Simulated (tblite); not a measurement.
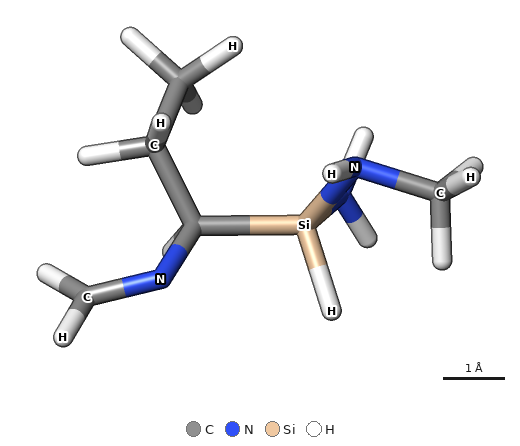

*The structure as given in the input (stick view, seen at a tilt).*

Bond lengths as drawn: C–C 1.48 to 1.49 Å, C–H 1.10 to 1.14 Å, C–N 1.27 to 1.47 Å, C–Si 1.82 Å, H–N 1.01 to 1.04 Å, H–Si 1.50 Å and N–Si 1.78 to 1.79 Å.

# Run report: C₅H₁₅N₃Si, geometry relaxation (part 1 of 2)

The run: geometry relaxation of C₅H₁₅N₃Si. Method and program: GFN2-xTB geometry optimisation, gas phase (tblite 0.8.0).

It belongs to a series of runs on one base structure; here: H on C replaced by N=CH2.

## The input
```
{"job": {"kind": "relax", "xc": "GFN2-xTB", "basis": "xTB"}, "charge": 0, "multiplicity": 1}
C     -2.040500    -2.622900     0.382700
N     -0.923400    -2.028100     0.382100
C     -0.824100    -0.755900    -0.257400
C     -1.708500     0.208300     0.463700
C     -1.753800     1.596400    -0.053300
Si     0.872000    -0.193500    -0.592400
N      0.932400     0.970400    -1.949400
N      1.755700     0.495800     0.791000
C      3.181600     0.495500     0.438300
H     -2.085700    -3.599000     0.895600
H     -2.944800    -2.204100    -0.090400
H     -1.321800    -0.917500    -1.265200
H     -2.761100    -0.210800     0.412000
H     -1.427200     0.227300     1.544000
H     -1.727400     1.657200    -1.167800
H     -0.957900     2.238600     0.403800
H     -2.717400     2.060000     0.244100
H      1.636200    -1.392300    -1.056000
H      1.387700     0.628700    -2.787700
H      1.096500     1.944400    -1.667900
H      1.656300    -0.035700     1.675500
H      3.407400     1.334000    -0.266800
H      3.836000     0.565800     1.326400
H      3.419900    -0.442900    -0.130400
```

The first line tells a small driver script what to run in tblite; the rest is the geometry in Å.

Run on 1 CPU thread, shared host.

Run as:
```bash
OMP_NUM_THREADS=1 python <driver script> task.json out
```

## The program's output
```
step      E/eV     max force
  0    -783.89218    2.736
  1    -784.22395    1.010
  2    -784.29382    1.172
  3    -784.34661    0.662
  4    -784.38866    0.521
  5    -784.42356    0.402
  6    -784.44706    0.318
  7    -784.47056    0.399
  8    -784.49491    0.363
  9    -784.51866    0.390
 10    -784.53873    0.310
 11    -784.55542    0.266
 12    -784.57089    0.286
 13    -784.58665    0.235
 14    -784.60057    0.212
 15    -784.61149    0.190
 16    -784.62143    0.177
 17    -784.63078    0.190
 18    -784.63936    0.206
 19    -784.64833    0.204
 20    -784.65833    0.234
 21    -784.66930    0.251
 22    -784.68218    0.270
 23    -784.69862    0.257
 24    -784.71846    0.279
 25    -784.73860    0.297
 26    -784.75579    0.302
 27    -784.77119    0.276
 28    -784.78063    0.520
 29    -784.79750    0.420
 30    -784.81034    0.295
 31    -784.83459    0.285
 32    -784.84507    0.272
 33    -784.86882    0.311
 34    -784.87880    0.287
 35    -784.88544    0.270
 36    -784.89092    0.317
 37    -784.89762    0.194
 38    -784.90334    0.100
 39    -784.90574    0.104
 40    -784.90913    0.114
 41    -784.91211    0.128
 42    -784.91590    0.122
 43    -784.91917    0.127
 44    -784.92186    0.112
 45    -784.92395    0.109
 46    -784.92586    0.096
 47    -784.92770    0.100
 48    -784.92960    0.105
 49    -784.93151    0.102
 50    -784.93327    0.124
 51    -784.93469    0.078
 52    -784.93583    0.088
 53    -784.93695    0.090
 54    -784.93833    0.102
 55    -784.93978    0.089
 56    -784.94109    0.065
 57    -784.94230    0.070
 58    -784.94334    0.064
 59    -784.94436    0.058
 60    -784.94538    0.079
 61    -784.94636    0.070
 62    -784.94730    0.084
 63    -784.94838    0.111
 64    -784.94992    0.125
 65    -784.95213    0.128
 66    -784.95479    0.106
 67    -784.95706    0.075
 68    -784.95860    0.070
 69    -784.95987    0.099
 70    -784.96093    0.178
 71    -784.96231    0.083
 72    -784.96343    0.086
 73    -784.96429    0.092
 74    -784.96494    0.067
 75    -784.96600    0.071
 76    -784.96742    0.082
 77    -784.96862    0.079
 78    -784.96982    0.065
 79    -784.97068    0.059
 80    -784.97144    0.054
 81    -784.97224    0.060
 82    -784.97270    0.128
 83    -784.97338    0.068
 84    -784.97385    0.056
 85    -784.97472    0.060
 86    -784.97543    0.063
 87    -784.97685    0.076
 88    -784.97799    0.070
 89    -784.97887    0.076
 90    -784.97960    0.077
 91    -784.98059    0.082
 92    -784.98181    0.086
 93    -784.98296    0.071
 94    -784.98387    0.077
 95    -784.98444    0.084
 96    -784.98523    0.063
 97    -784.98598    0.063
 98    -784.98643    0.049
 99    -784.98678    0.046
100    -784.98720    0.039
101    -784.98752    0.087
102    -784.98793    0.045
103    -784.98821    0.037
104    -784.98858    0.045
105    -784.98878    0.048
106    -784.98920    0.045
107    -784.98943    0.036
108    -784.98961    0.032
109    -784.98977    0.035
110    -784.98999    0.038
111    -784.99028    0.034
112    -784.99050    0.020
113    -784.99064    0.036
114    -784.99074    0.024
115    -784.99088    0.028
116    -784.99103    0.028
117    -784.99119    0.027
118    -784.99140    0.030
119    -784.99159    0.027
120    -784.99171    0.017
121    -784.99178    0.037
122    -784.99185    0.024
123    -784.99193    0.018
124    -784.99198    0.018
125    -784.99205    0.022
126    -784.99213    0.022
127    -784.99223    0.021
128    -784.99234    0.022
129    -784.99244    0.025
130    -784.99252    0.021
131    -784.99259    0.021
132    -784.99267    0.021
133    -784.99274    0.015
134    -784.99279    0.014
135    -784.99283    0.015
136    -784.99287    0.018
137    -784.99291    0.021
138    -784.99294    0.018
139    -784.99297    0.016
140    -784.99300    0.012
141    -784.99303    0.009
```

## Trajectory as extended XYZ (Å, eV, eV/Å), 9 of the 142 frames kept, from step=0 to step=141
```
24
Properties=species:S:1:pos:R:3:forces:R:3 step=0 energy=-783.89218
C    -2.0405   -2.6229    0.3827    0.9860  -0.0580   0.2780
N    -0.9234   -2.0281    0.3821   -0.5380  -1.1410   0.5910
C    -0.8241   -0.7559   -0.2574   -2.1700  -0.6280  -1.4220
C    -1.7085    0.2083    0.4637   -1.4950  -0.5090   1.4440
C    -1.7538    1.5964   -0.0533   -0.1760   2.0130  -0.4800
Si    0.8720   -0.1935   -0.5924    2.4330   1.0920  -0.6130
N     0.9324    0.9704   -1.9494   -0.3000  -0.5580   1.4100
N     1.7557    0.4958    0.7910    0.1740  -0.9060  -0.2470
C     3.1816    0.4955    0.4383    0.3250  -0.1550  -0.5150
H    -2.0857   -3.5990    0.8956   -0.1460   0.6800  -0.3890
H    -2.9448   -2.2041   -0.0904    0.1430  -0.4340   0.0670
H    -1.3218   -0.9175   -1.2652    0.4650   0.4400   0.4300
H    -2.7611   -0.2108    0.4120    0.8690   0.3950   0.2510
H    -1.4272    0.2273    1.5440   -0.1570  -0.0720  -0.5790
H    -1.7274    1.6572   -1.1678    0.2520  -0.1380   0.8910
H    -0.9579    2.2386    0.4038   -0.4700  -0.6080  -0.7000
H    -2.7174    2.0600    0.2441    0.4770  -0.1360  -0.0900
H     1.6362   -1.3923   -1.0560   -0.2380   0.1310  -0.0150
H     1.3877    0.6287   -2.7877    0.0080   0.6230   0.3270
H     1.0965    1.9444   -1.6679    0.1380  -0.8200  -0.6560
H     1.6563   -0.0357    1.6755   -0.1450   0.5400  -0.8250
H     3.4074    1.3340   -0.2668   -0.2820  -0.5340   0.7140
H     3.8360    0.5658    1.3264   -0.4290   0.0730  -0.4730
H     3.4199   -0.4429   -0.1304    0.2720   0.7090   0.6000
24
Properties=species:S:1:pos:R:3:forces:R:3 step=18 energy=-784.63936
C    -1.9890   -2.7028    0.3585    0.0950  -0.0400   0.0280
N    -0.9759   -1.9727    0.4174   -0.0340   0.0000   0.0820
C    -0.9531   -0.7144   -0.2846    0.1800   0.0230   0.0190
C    -1.7742    0.2788    0.5406    0.0340  -0.0080  -0.0520
C    -1.7597    1.6791   -0.0505    0.0130  -0.0300   0.0260
Si    0.8784   -0.3097   -0.6831    0.1400   0.0280  -0.0380
N     0.8989    0.9017   -1.9259   -0.0010   0.0720  -0.0100
N     1.8219    0.2861    0.6398   -0.0230   0.0650  -0.0030
C     3.2535    0.5012    0.4788   -0.1420  -0.0240   0.0490
H    -1.9729   -3.6174    0.9264   -0.0670  -0.1840   0.0650
H    -2.9031   -2.4976   -0.2134    0.0930   0.0270  -0.1000
H    -1.4763   -0.8143   -1.2479    0.0050  -0.0020  -0.0460
H    -2.7964   -0.1071    0.5491   -0.1190   0.0440   0.1130
H    -1.4175    0.2873    1.5728    0.0360   0.0220  -0.0270
H    -1.7620    1.6217   -1.1361    0.0020   0.0450   0.0130
H    -0.8662    2.2023    0.2729    0.0280   0.0880  -0.0850
H    -2.6389    2.2348    0.2685    0.0530   0.0620   0.0530
H     1.4660   -1.5289   -1.2691   -0.0580  -0.0220  -0.0090
H     1.3741    0.7285   -2.7955   -0.0030  -0.0920   0.0120
H     1.1054    1.8400   -1.6242   -0.0280   0.0700  -0.0050
H     1.5802    0.0161    1.5807   -0.0010  -0.1000  -0.1110
H     3.4221    1.3553   -0.1870   -0.0670  -0.1560   0.0700
H     3.7128    0.7219    1.4446   -0.0680   0.0000  -0.1290
H     3.7602   -0.3701    0.0419   -0.0700   0.1130   0.0840
24
Properties=species:S:1:pos:R:3:forces:R:3 step=35 energy=-784.88544
C    -1.7475   -2.8197    0.2862   -0.0310  -0.1900   0.0350
N    -1.0561   -1.8403    0.6335    0.1470   0.2270  -0.0010
C    -1.0239   -0.6808   -0.2016    0.0230   0.0560  -0.0800
C    -1.6550    0.4449    0.6211    0.0020  -0.0150   0.0520
C    -1.6282    1.8005   -0.0583    0.0140  -0.0300  -0.0360
Si    0.7690   -0.3636   -0.8104    0.0630  -0.0930   0.0970
N     0.8669    0.8876   -2.0013   -0.0100  -0.0700   0.0780
N     1.6573    0.0527    0.6041    0.1230   0.0590  -0.0250
C     3.0343    0.4976    0.5976   -0.0160  -0.0020  -0.0180
H    -1.8083   -3.6725    0.9398    0.0640  -0.1720   0.0730
H    -2.3154   -2.8734   -0.6472   -0.0610   0.0050  -0.1060
H    -1.6267   -0.8673   -1.1069   -0.1210   0.1800  -0.0540
H    -2.6893    0.1661    0.8347   -0.0920  -0.0370   0.0190
H    -1.1292    0.4970    1.5721    0.0400   0.0100   0.1080
H    -1.9579    1.7024   -1.0838   -0.0520   0.0220  -0.2180
H    -0.6191    2.1925   -0.0568    0.0720   0.1010  -0.0060
H    -2.2876    2.5040    0.4445    0.0330  -0.0040   0.0820
H     1.1922   -1.5738   -1.5390    0.0090  -0.0180  -0.0040
H     1.3479    0.6976   -2.8647   -0.0070   0.0360   0.0560
H     1.0304    1.8351   -1.7037   -0.0220  -0.0120  -0.0460
H     1.4377   -0.4673    1.4412   -0.0220  -0.0020  -0.0190
H     3.1772    1.2009   -0.2212   -0.0440  -0.0430  -0.0470
H     3.2610    1.0179    1.5300    0.0090  -0.0460   0.0080
H     3.7583   -0.3184    0.4644   -0.1200   0.0390   0.0520
24
Properties=species:S:1:pos:R:3:forces:R:3 step=53 energy=-784.93695
C    -1.6140   -2.8726    0.2294    0.0180   0.0100  -0.0040
N    -1.0863   -1.8031    0.6125    0.0240  -0.0120  -0.0490
C    -1.0913   -0.6355   -0.2028   -0.0110   0.0190  -0.0060
C    -1.6157    0.5214    0.6509    0.0000   0.0140   0.0030
C    -1.5907    1.8613   -0.0660    0.0110   0.0380  -0.0260
Si    0.7203   -0.4179   -0.8121   -0.0270  -0.0190  -0.0280
N     0.8574    0.8303   -1.9951   -0.0080  -0.0180  -0.0140
N     1.5976   -0.0266    0.6123    0.0200   0.0170  -0.0560
C     2.9489    0.4791    0.6241    0.0030  -0.0230   0.0420
H    -1.5524   -3.7405    0.8713   -0.0020   0.0140   0.0030
H    -2.1415   -3.0022   -0.7238    0.0330   0.0320  -0.0250
H    -1.7305   -0.7578   -1.0970   -0.0260  -0.0040   0.0860
H    -2.6443    0.2919    0.9458   -0.0060  -0.0270   0.0070
H    -1.0159    0.5762    1.5596   -0.0100  -0.0110   0.0150
H    -2.0330    1.7685   -1.0540   -0.0290   0.0130  -0.0390
H    -0.5723    2.2168   -0.1794    0.0380  -0.0190   0.0080
H    -2.1466    2.6100    0.4942   -0.0460  -0.0230   0.0340
H     1.1033   -1.6379   -1.5478   -0.0090   0.0230   0.0220
H     1.3696    0.6654   -2.8435    0.0290  -0.0170   0.0220
H     0.9324    1.7937   -1.7165   -0.0070  -0.0190  -0.0130
H     1.3897   -0.5697    1.4367   -0.0330   0.0150   0.0220
H     3.1021    1.0932   -0.2623   -0.0020  -0.0330   0.0510
H     3.1001    1.0935    1.5148    0.0480   0.0240  -0.0380
H     3.7013   -0.3177    0.6233   -0.0090   0.0090  -0.0180
```

Timing: the GFN2-xTB geometry optimisation behind this (24 atoms in its input) took 2.6 s of wall time on one thread of Arm Neoverse N1, with a peak memory of 0.18 GiB. The machine was shared, so the time is rough.
